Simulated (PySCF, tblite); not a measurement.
# CH₅As: metal-cation adducts, part 2 of 3

tblite 0.8.0 and PySCF 2.14.0. Atoms count from 0.

## 11. Single point (CH₅AsCu+): wB97X-D3(BJ)/def2-TZVP

Geometry: PBE0-D3(BJ)/def2-SVP.

What the job is given:

```
{"job": {"kind": "sp", "xc": "wB97X", "basis": "def2-TZVP", "d3": "d3bj", "grid": 2}, "charge": 1, "multiplicity": 1}
C     -0.797773    -0.093843    -0.327517
As     1.124319     0.082368    -0.405754
H     -1.253077     0.680530    -0.958404
H     -1.080703    -1.086956    -0.700150
H     -1.130886     0.025496     0.711807
H      1.411301     1.385134     0.287851
H      1.629335    -0.892912     0.621406
Cu     2.174614    -0.121696    -2.440845
```

Standard output:

```text
coarse grid: 32312 points
cycle   1  E = -3916.8041766533  dE = -3.861e-01  |g| = 2.291e+00  |ddm| = 2.263e+00
cycle   2  E = -3916.0662984082  dE =  7.379e-01  |g| = 4.024e+00  |ddm| = 1.738e+00
cycle   3  E = -3917.2254623274  dE = -1.159e+00  |g| = 2.846e-01  |ddm| = 9.741e-01
cycle   4  E = -3917.2331845357  dE = -7.722e-03  |g| = 6.871e-02  |ddm| = 1.593e-01
cycle   5  E = -3917.2336355907  dE = -4.511e-04  |g| = 1.960e-02  |ddm| = 3.982e-02
cycle   6  E = -3917.2337532851  dE = -1.177e-04  |g| = 5.466e-03  |ddm| = 2.467e-02
cycle   7  E = -3917.2337745856  dE = -2.130e-05  |g| = 2.068e-03  |ddm| = 1.277e-02
cycle   8  E = -3917.2337777584  dE = -3.173e-06  |g| = 7.706e-04  |ddm| = 5.129e-03
final grid: 64184 points
cycle   9  E = -3917.2337781153  dE = -6.275e-07  |g| = 7.094e-04  |ddm| = 2.019e-03
cycle  10  E = -3917.2337782612  dE = -1.459e-07  |g| = 1.299e-03  |ddm| = 1.261e-03
cycle  11  E = -3917.2337784121  dE = -1.508e-07  |g| = 2.224e-04  |ddm| = 3.879e-04
cycle  12  E = -3917.2337784788  dE = -6.678e-08  |g| = 1.908e-04  |ddm| = 6.093e-04
cycle  13  E = -3917.2337785305  dE = -5.168e-08  |g| = 1.911e-05  |ddm| = 1.054e-03
cycle  14  E = -3917.2337785309  dE = -3.783e-10  |g| = 1.039e-05  |ddm| = 6.917e-05
converged SCF energy = -3917.2337785309
```

It took 7.6 s on 1 thread of Arm Neoverse V2, shared host; peak memory 0.65 GiB.

## 12. Relaxing the molecule with GFN2-xTB

This step treats CH₅AsNa+, `C[AsH2].[Na+]`.

What the job is given:

```
{"job": {"kind": "relax", "xc": "GFN2-xTB", "basis": "xTB"}, "charge": 1, "multiplicity": 1}
C     -0.757300    -0.115000    -0.061200
As     1.088600     0.039700    -0.683300
H     -1.358500     0.617400    -0.606400
H     -1.148900    -1.098400    -0.323000
H     -0.891500     0.062300     1.032500
H      1.393500     1.324800     0.079000
H      1.687400    -0.811100     0.454200
Na     2.197200    -0.054000    -3.442000
```

Standard output:

```text
step      E/eV     max force
  0    -187.45454    1.027
  1    -187.48457    0.654
  2    -187.50358    0.268
  3    -187.50562    0.157
  4    -187.51051    0.190
  5    -187.51281    0.207
  6    -187.51588    0.146
  7    -187.51754    0.120
  8    -187.51943    0.163
  9    -187.52151    0.212
 10    -187.52337    0.152
 11    -187.52446    0.100
 12    -187.52517    0.077
 13    -187.52592    0.132
 14    -187.52682    0.142
 15    -187.52750    0.102
 16    -187.52780    0.061
 17    -187.52791    0.033
 18    -187.52797    0.033
 19    -187.52801    0.017
 20    -187.52804    0.016
 21    -187.52807    0.018
 22    -187.52810    0.023
 23    -187.52813    0.020
 24    -187.52817    0.031
 25    -187.52825    0.045
 26    -187.52834    0.045
 27    -187.52841    0.024
 28    -187.52844    0.013
 29    -187.52845    0.015
 30    -187.52847    0.023
 31    -187.52849    0.028
 32    -187.52853    0.024
 33    -187.52855    0.012
 34    -187.52856    0.008
```

Relaxation path: (not every step is listed)

```tsv
step	energy from step 0 (eV)	largest force (eV/Å)
0	0.0000	1.0275
1	-0.0300	0.6536
2	-0.0490	0.2683
3	-0.0511	0.1570
4	-0.0560	0.1902
5	-0.0583	0.2075
6	-0.0613	0.1461
7	-0.0630	0.1202
8	-0.0649	0.1628
10	-0.0688	0.1523
12	-0.0706	0.0765
14	-0.0723	0.1423
16	-0.0733	0.0608
18	-0.0734	0.0327
20	-0.0735	0.0163
22	-0.0736	0.0235
24	-0.0736	0.0310
26	-0.0738	0.0451
28	-0.0739	0.0133
29	-0.0739	0.0146
30	-0.0739	0.0226
31	-0.0739	0.0279
32	-0.0740	0.0240
33	-0.0740	0.0117
34	-0.0740	0.0079
```

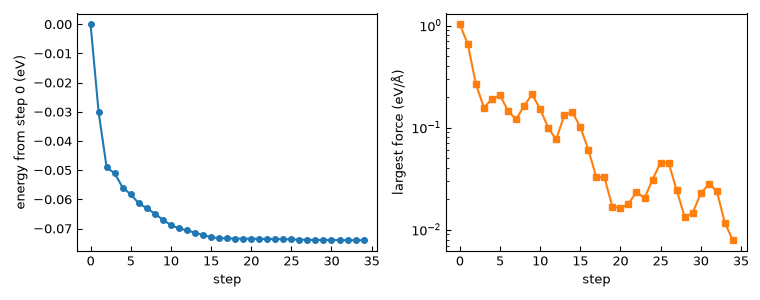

Energy and largest force along the relaxation.

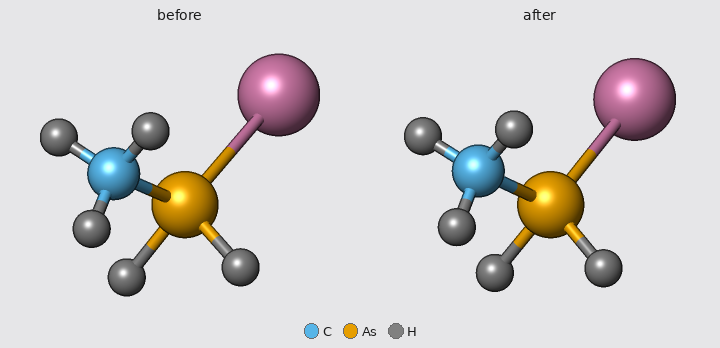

The geometry before (left) and after (right).

Close pairs (by a distance rule), those that changed most:

```tsv
bond	before (Å)	after (Å)	change (Å)
As1–Na7	2.975	2.821	-0.154
As1–H6	1.542	1.487	-0.055
As1–H5	1.525	1.487	-0.038
C0–H4	1.116	1.093	-0.023
C0–As1	1.954	1.958	+0.004
C0–H3	1.090	1.093	+0.002
C0–H2	1.093	1.093	-0.001
```

The end geometry stands in the next job.

## 13. Vibrational analysis with GFN2-xTB

What the job is given:

```
{"job": {"kind": "ir", "xc": "GFN2-xTB", "basis": "xTB"}, "charge": 1, "multiplicity": 1}
C     -0.768759    -0.108142    -0.091709
As     1.090646     0.081006    -0.675535
H     -1.391255     0.628188    -0.605648
H     -1.132543    -1.108118    -0.340428
H     -0.843942     0.044599     0.988261
H      1.417378     1.307258     0.100180
H      1.708659    -0.781028     0.366205
Na     2.130342    -0.098060    -3.291511
```

Standard output:

```text
mode    cm-1     km/mol
  1      67.7     10.14
  2     118.2      6.23
  3     140.8     17.81
  4     234.9      1.67
  5     583.5     48.05
  6     649.7      2.27
  7     691.0     20.33
  8     874.4    191.64
  9     903.3     84.35
 10     997.7    165.53
 11    1293.7      1.38
 12    1401.3      8.99
 13    1409.4      5.44
 14    2008.1    598.35
 15    2020.6    315.68
 16    2943.6      0.54
 17    2953.7      9.04
 18    2955.9      6.49
ZPE 133.071  H(298)-E 151.554  G(298)-E 53.689 kJ/mol  S 328.24 J/(mol K)
```

Which atoms move in the most intense modes:

```tsv
cm⁻¹	km/mol	atoms
141	17.8	Na7 78 %, As1 20 %
584	48.0	C0 62 %, As1 18 %
691	20.3	H5 33 %, H6 29 %, H4 21 %
874	191.6	H4 35 %, C0 16 %, H5 15 %, H6 12 %
903	84.3	H2 24 %, H3 23 %, H6 17 %, H5 16 %
998	165.5	H6 49 %, H5 49 %
2008	598.4	H5 67 %, H6 31 %
2021	315.7	H6 67 %, H5 31 %
```

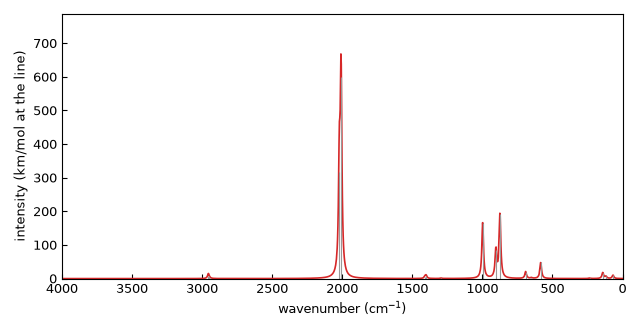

The infrared spectrum from these modes, unscaled. Lines are broadened to a width of 14 cm⁻¹ (Lorentzian).

## 14. Relaxing the molecule at PBE0-D3(BJ)/def2-SVP

This step treats CH5AsNa+, `C[AsH2].[Na+]`.

The job, as its differences from that of step 13:

```diff
@@ -1,2 +1,2 @@
-{"job": {"kind": "ir", "xc": "GFN2-xTB", "basis": "xTB"}, "charge": 1, "multiplicity": 1}
+{"job": {"xc": "PBE0", "basis": "def2-SVP", "d3": "d3bj", "grid": 1, "kind": "geom"}, "charge": 1, "multiplicity": 1}
 C     -0.768759    -0.108142    -0.091709
```

Standard output:

```text
step   0  E = -2438.30511666  max force = 0.011837
step   1  E = -2438.30688981  max force = 0.003535
step   2  E = -2438.30714690  max force = 0.001130
step   3  E = -2438.30709769  max force = 0.000739
step   4  E = -2438.30710393  max force = 0.000345
step   5  E = -2438.30710873  max force = 0.000395
step   6  E = -2438.30710851  max force = 0.000262
step   7  E = -2438.30710773  max force = 0.000203
step   8  E = -2438.30710727  max force = 0.000199
optimisation converged
```

It took 19 s on 1 thread of Arm Neoverse V2, shared host.

Step by step: (the energy doesn't fall at every step)

```tsv
step	energy from step 0 (eV)	largest force component (eV/Å)
0	0.0000	0.6087
1	-0.0482	0.1818
2	-0.0552	0.0581
3	-0.0539	0.0380
4	-0.0541	0.0177
5	-0.0542	0.0203
6	-0.0542	0.0135
7	-0.0542	0.0104
8	-0.0542	0.0102
```

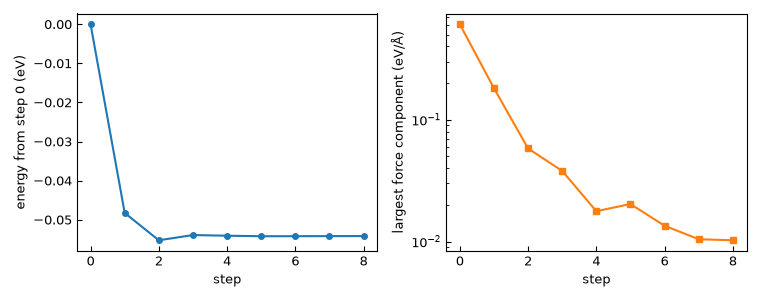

Energy and largest force along the relaxation.

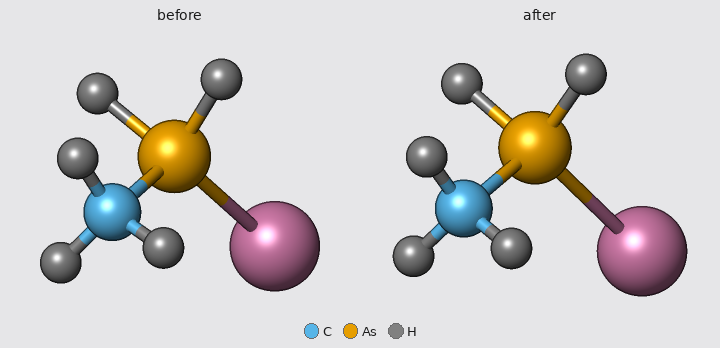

Before and after, at one scale.

Distances of close pairs at the start and the end, largest changes first:

```tsv
bond	before (Å)	after (Å)	change (Å)
As1–Na7	2.821	2.914	+0.093
As1–H5	1.487	1.512	+0.025
As1–H6	1.487	1.511	+0.024
C0–As1	1.958	1.947	-0.011
C0–H2	1.093	1.098	+0.006
C0–H3	1.093	1.098	+0.005
C0–H4	1.093	1.097	+0.004
```

The end geometry stands in the next job.

```tsv
at the end point	value
rotational constants (GHz, main isotopes)	13.903, 2.449, 2.157
```

## 15. Harmonic vibrations (CH₅AsNa+): PBE0-D3(BJ)/def2-SVP

What the job is given:

```
{"job": {"xc": "PBE0", "basis": "def2-SVP", "d3": "d3bj", "grid": 2, "kind": "hessian"}, "charge": 1, "multiplicity": 1}
C     -0.774783    -0.008003    -0.100357
As     1.110755    -0.000501    -0.587343
H     -1.289034     0.784545    -0.660302
H     -1.209042    -0.979776    -0.369919
H     -0.894002     0.164820     0.976260
H      1.566991     1.272610     0.088842
H      1.674743    -0.953518     0.440431
Na     2.021453    -0.315351    -3.337529
```

Standard output:

```text
coarse grid: 30984 points
cycle   1  E = -2438.2935960968  dE = -6.277e-01  |g| = 2.546e-01  |ddm| = 2.463e+00
cycle   2  E = -2438.2900184337  dE =  3.578e-03  |g| = 2.759e-01  |ddm| = 4.780e-01
cycle   3  E = -2438.3068808296  dE = -1.686e-02  |g| = 2.769e-02  |ddm| = 2.478e-01
cycle   4  E = -2438.3070966577  dE = -2.158e-04  |g| = 7.279e-03  |ddm| = 3.151e-02
cycle   5  E = -2438.3071066083  dE = -9.951e-06  |g| = 1.781e-03  |ddm| = 6.884e-03
final grid: 62456 points
cycle   6  E = -2438.3071645558  dE = -5.388e-08  |g| = 1.989e-03  |ddm| = 4.213e-03
cycle   7  E = -2438.3071644537  dE =  1.022e-07  |g| = 2.185e-03  |ddm| = 3.843e-03
cycle   8  E = -2438.3071651908  dE = -7.372e-07  |g| = 9.988e-05  |ddm| = 1.870e-03
cycle   9  E = -2438.3071651935  dE = -2.720e-09  |g| = 2.457e-05  |ddm| = 1.223e-04
cycle  10  E = -2438.3071651937  dE = -1.537e-10  |g| = 1.080e-06  |ddm| = 2.442e-05
cycle  11  E = -2438.3071651937  dE =  5.457e-12  |g| = 2.839e-07  |ddm| = 2.286e-06
converged SCF energy = -2438.3071651937

mode    cm-1
  1      82.3
  2     132.0
  3     168.1
  4     245.7
  5     605.1
  6     659.3
  7     691.9
  8     922.1
  9     963.6
 10     991.1
 11    1289.1
 12    1435.2
 13    1440.4
 14    2284.7
 15    2298.8
 16    3086.1
 17    3205.4
 18    3218.1
ZPE 141.872  H(298)-E 159.946  G(298)-E 62.780 kJ/mol  S 325.90 J/(mol K)
```

It took 62 s on 1 thread of Arm Neoverse V2, shared host; peak memory 1.3 GiB.

Zero-point energy 141.87 kJ/mol (xTB gave 133.07).

## 16. Single point (CH5AsNa+): wB97X-D3(BJ)/def2-TZVP

Geometry: PBE0-D3(BJ)/def2-SVP.

The job, as its differences from that of step 15:

```diff
@@ -1,2 +1,2 @@
-{"job": {"xc": "PBE0", "basis": "def2-SVP", "d3": "d3bj", "grid": 2, "kind": "hessian"}, "charge": 1, "multiplicity": 1}
+{"job": {"kind": "sp", "xc": "wB97X", "basis": "def2-TZVP", "d3": "d3bj", "grid": 2}, "charge": 1, "multiplicity": 1}
 C     -0.774783    -0.008003    -0.100357
```

Standard output:

```text
coarse grid: 30984 points
cycle   1  E = -2439.0762066313  dE = -6.200e-01  |g| = 4.133e-01  |ddm| = 2.012e+00
cycle   2  E = -2439.0894182662  dE = -1.321e-02  |g| = 3.536e-01  |ddm| = 3.830e-01
cycle   3  E = -2439.0986588264  dE = -9.241e-03  |g| = 2.430e-02  |ddm| = 1.563e-01
cycle   4  E = -2439.0989442619  dE = -2.854e-04  |g| = 7.970e-03  |ddm| = 4.367e-02
cycle   5  E = -2439.0989651767  dE = -2.091e-05  |g| = 1.716e-03  |ddm| = 9.608e-03
cycle   6  E = -2439.0989670102  dE = -1.833e-06  |g| = 5.627e-04  |ddm| = 3.795e-03
final grid: 62456 points
cycle   7  E = -2439.0990291452  dE = -1.229e-07  |g| = 4.283e-04  |ddm| = 1.162e-03
cycle   8  E = -2439.0990291642  dE = -1.902e-08  |g| = 3.771e-04  |ddm| = 5.014e-04
cycle   9  E = -2439.0990291879  dE = -2.368e-08  |g| = 2.968e-05  |ddm| = 1.892e-04
cycle  10  E = -2439.0990291884  dE = -5.457e-10  |g| = 1.519e-05  |ddm| = 6.189e-05
converged SCF energy = -2439.0990291884
```

Wall time 4.5 s (1 thread of Arm Neoverse V2, shared host); peak memory 0.59 GiB.

## 17. Geometry optimisation with GFN2-xTB

This step treats CH₅AsRb+, `C[AsH2].[Rb+]`.

What the job is given:

```
{"job": {"kind": "relax", "xc": "GFN2-xTB", "basis": "xTB"}, "charge": 1, "multiplicity": 1}
C     -0.757300    -0.115000    -0.061200
As     1.088600     0.039700    -0.683300
H     -1.358500     0.617400    -0.606400
H     -1.148900    -1.098400    -0.323000
H     -0.891500     0.062300     1.032500
H      1.393500     1.324800     0.079000
H      1.687400    -0.811100     0.454200
Rb     3.283700    -0.638800    -3.391600
```

Standard output:

```text
step      E/eV     max force
  0    -187.65572    1.057
  1    -187.68641    0.668
  2    -187.70554    0.315
  3    -187.70813    0.193
  4    -187.71670    0.260
  5    -187.72101    0.278
  6    -187.72731    0.215
  7    -187.73060    0.183
  8    -187.73405    0.207
  9    -187.73828    0.289
 10    -187.74318    0.271
 11    -187.74659    0.161
 12    -187.74890    0.156
 13    -187.75133    0.193
 14    -187.75475    0.276
 15    -187.75813    0.227
 16    -187.76006    0.110
 17    -187.76081    0.080
 18    -187.76141    0.097
 19    -187.76242    0.132
 20    -187.76386    0.193
 21    -187.76556    0.209
 22    -187.76726    0.161
 23    -187.76910    0.165
 24    -187.77099    0.172
 25    -187.77271    0.155
 26    -187.77398    0.134
 27    -187.77481    0.088
 28    -187.77554    0.120
 29    -187.77658    0.129
 30    -187.77804    0.134
 31    -187.77966    0.123
 32    -187.78084    0.100
 33    -187.78145    0.069
 34    -187.78174    0.052
 35    -187.78193    0.044
 36    -187.78209    0.045
 37    -187.78224    0.037
 38    -187.78238    0.041
 39    -187.78247    0.037
 40    -187.78252    0.026
 41    -187.78258    0.032
 42    -187.78268    0.057
 43    -187.78287    0.080
 44    -187.78314    0.084
 45    -187.78336    0.053
 46    -187.78345    0.018
 47    -187.78348    0.016
 48    -187.78350    0.016
 49    -187.78353    0.020
 50    -187.78356    0.017
 51    -187.78358    0.009
```

The steps of the relaxation: (not every step is listed)

```tsv
step	energy from step 0 (eV)	largest force (eV/Å)
0	0.0000	1.0571
1	-0.0307	0.6678
2	-0.0498	0.3145
3	-0.0524	0.1928
4	-0.0610	0.2601
5	-0.0653	0.2776
6	-0.0716	0.2146
7	-0.0749	0.1828
8	-0.0783	0.2066
11	-0.0909	0.1614
14	-0.0990	0.2758
17	-0.1051	0.0798
20	-0.1081	0.1926
23	-0.1134	0.1652
26	-0.1183	0.1340
29	-0.1209	0.1294
32	-0.1251	0.0998
35	-0.1262	0.0437
38	-0.1267	0.0410
41	-0.1269	0.0320
44	-0.1274	0.0837
46	-0.1277	0.0179
47	-0.1278	0.0158
48	-0.1278	0.0156
49	-0.1278	0.0202
50	-0.1278	0.0166
51	-0.1279	0.0088
```

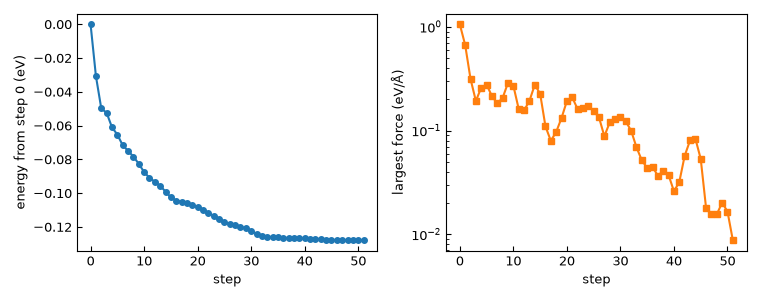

Energy and force, step by step.

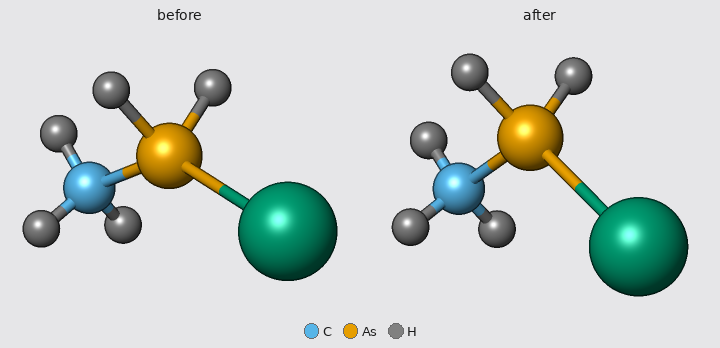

Before and after, at one scale.

Close pairs (by a distance rule), those that changed most:

```tsv
bond	before (Å)	after (Å)	change (Å)
As1–Rb7	3.552	3.310	-0.242
As1–H6	1.542	1.485	-0.057
As1–H5	1.525	1.485	-0.040
C0–H4	1.116	1.093	-0.023
C0–As1	1.954	1.960	+0.006
C0–H3	1.090	1.093	+0.002
C0–H2	1.093	1.093	-0.000
```

The final coordinates are the input of the step that follows.

## 18. Infrared spectrum with GFN2-xTB

What the job is given:

```
{"job": {"kind": "ir", "xc": "GFN2-xTB", "basis": "xTB"}, "charge": 1, "multiplicity": 1}
C     -0.678247    -0.131571    -0.179372
As     1.253740     0.005478    -0.481049
H     -1.199586     0.572206    -0.832829
H     -1.011683    -1.143985    -0.420592
H     -0.926950     0.091003     0.861665
H      1.463380     1.300695     0.214227
H      1.681569    -0.736623     0.731733
Rb     2.714873    -0.576230    -3.393569
```

Standard output:

```text
mode    cm-1     km/mol
  1      57.5      2.70
  2      81.7      1.95
  3     126.1      3.11
  4     243.7      1.67
  5     584.6     43.46
  6     652.4      2.25
  7     695.4     14.21
  8     880.0    164.43
  9     906.6     85.43
 10    1007.5    151.00
 11    1296.4      1.30
 12    1403.8      8.93
 13    1410.7      5.48
 14    2029.8    542.88
 15    2047.4    275.37
 16    2945.3      1.44
 17    2953.7      8.35
 18    2956.8      5.51
ZPE 133.261  H(298)-E 152.000  G(298)-E 49.184 kJ/mol  S 344.84 J/(mol K)
```

The strongest bands and the atoms that carry them (share of the mass-weighted mode):

```tsv
cm⁻¹	km/mol	atoms
585	43.5	C0 62 %, As1 18 %
695	14.2	H6 32 %, H5 29 %, H4 22 %
880	164.4	H4 34 %, C0 16 %, H6 14 %, H5 14 %
907	85.4	H2 23 %, H3 23 %, H6 17 %, H5 17 %
1008	151.0	H5 49 %, H6 49 %
1404	8.9	H4 52 %, H2 22 %, H3 21 %
2030	542.9	H5 52 %, H6 47 %
2047	275.4	H6 52 %, H5 47 %
```

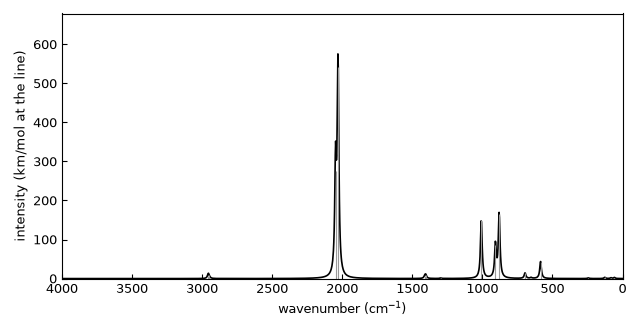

The infrared spectrum from these modes, unscaled. Lines are broadened to a width of 14 cm⁻¹ (Lorentzian).

## 19. Geometry optimisation at PBE0-D3(BJ)/def2-SVP

This step treats CH5AsRb+, `C[AsH2].[Rb+]`.

The job, as its differences from that of step 18:

```diff
@@ -1,2 +1,2 @@
-{"job": {"kind": "ir", "xc": "GFN2-xTB", "basis": "xTB"}, "charge": 1, "multiplicity": 1}
+{"job": {"xc": "PBE0", "basis": "def2-SVP", "d3": "d3bj", "grid": 1, "kind": "geom"}, "charge": 1, "multiplicity": 1}
 C     -0.678247    -0.131571    -0.179372
```

Standard output:

```text
step   0  E = -2300.29363039  max force = 0.013208
step   1  E = -2300.29662035  max force = 0.002830
step   2  E = -2300.29669636  max force = 0.000358
step   3  E = -2300.29663870  max force = 0.000945
step   4  E = -2300.29668922  max force = 0.000443
step   5  E = -2300.29667838  max force = 0.000190
step   6  E = -2300.29666667  max force = 0.000094
step   7  E = -2300.29667281  max force = 0.000097
step   8  E = -2300.29667583  max force = 0.000103
optimisation converged
```

It took 32 s on 1 thread of Arm Neoverse V2, shared host.

Relaxation path: (the energy doesn't fall at every step)

```tsv
step	energy from step 0 (eV)	largest force component (eV/Å)
0	0.0000	0.6792
1	-0.0814	0.1455
2	-0.0834	0.0184
3	-0.0819	0.0486
4	-0.0832	0.0228
5	-0.0829	0.0098
6	-0.0826	0.0048
7	-0.0828	0.0050
8	-0.0829	0.0053
```

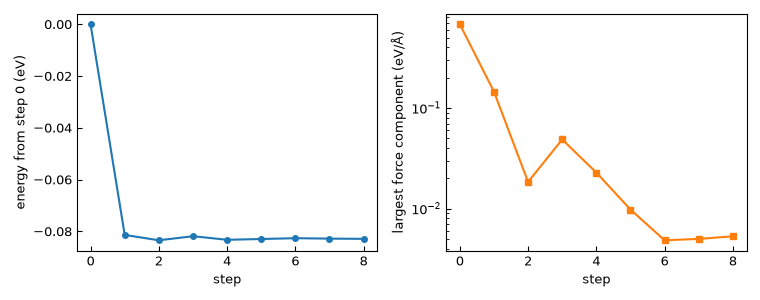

Energy and force, step by step.

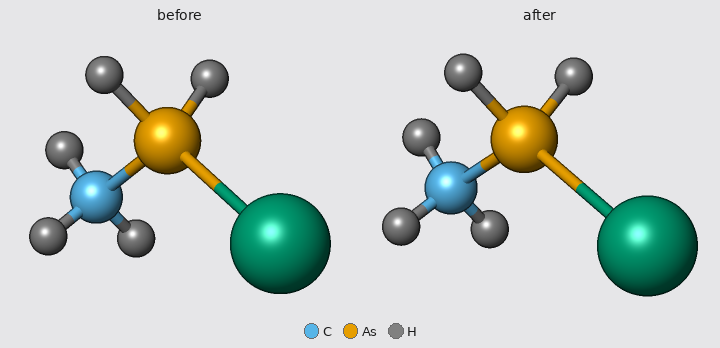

The geometry before (left) and after (right).

Distances of close pairs at the start and the end, largest changes first:

```tsv
bond	before (Å)	after (Å)	change (Å)
As1–Rb7	3.310	3.561	+0.251
As1–H6	1.485	1.517	+0.032
As1–H5	1.485	1.517	+0.032
C0–H2	1.093	1.098	+0.005
C0–H3	1.093	1.098	+0.005
C0–As1	1.960	1.955	-0.005
C0–H4	1.093	1.097	+0.004
```

The next job starts from the end point, and lists it.

```tsv
at the end point	value
point group (found at 0.08 Å tolerance)	Cs
rotational constants (GHz, main isotopes)	14.728, 0.760, 0.732
```

[end of part 2 of 3]
